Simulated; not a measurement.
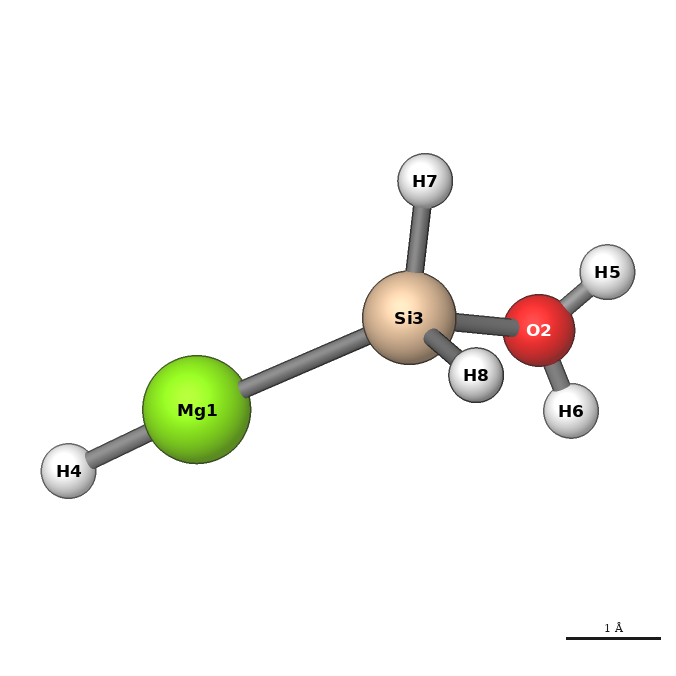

Numbered structure. Charge +1, singlet. Computed geometry: PBE0-D4/def2-TZVP optimisation. No frequency run is at hand to confirm it as a minimum.

Estimate the angles Si3–Mg1–H4, Si3–O2–H5, Si3–O2–H6, H5–O2–H6, Mg1–Si3–O2, Mg1–Si3–H7, Mg1–Si3–H8, O2–Si3–H7, O2–Si3–H8, H7–Si3–H8.

```
     angle  degrees
Si3–Mg1–H4    176.6
 Si3–O2–H5    117.4
 Si3–O2–H6    120.9
  H5–O2–H6    109.0
Mg1–Si3–O2    110.6
Mg1–Si3–H7    119.9
Mg1–Si3–H8    122.8
 O2–Si3–H7     93.0
 O2–Si3–H8     97.9
 H7–Si3–H8    106.3
```

The PBE0-D4/def2-TZVP run behind this (8 atoms in its input) needed 17 s of wall time on 2 threads of Arm Neoverse V2. The host was shared, and the program was a development build.
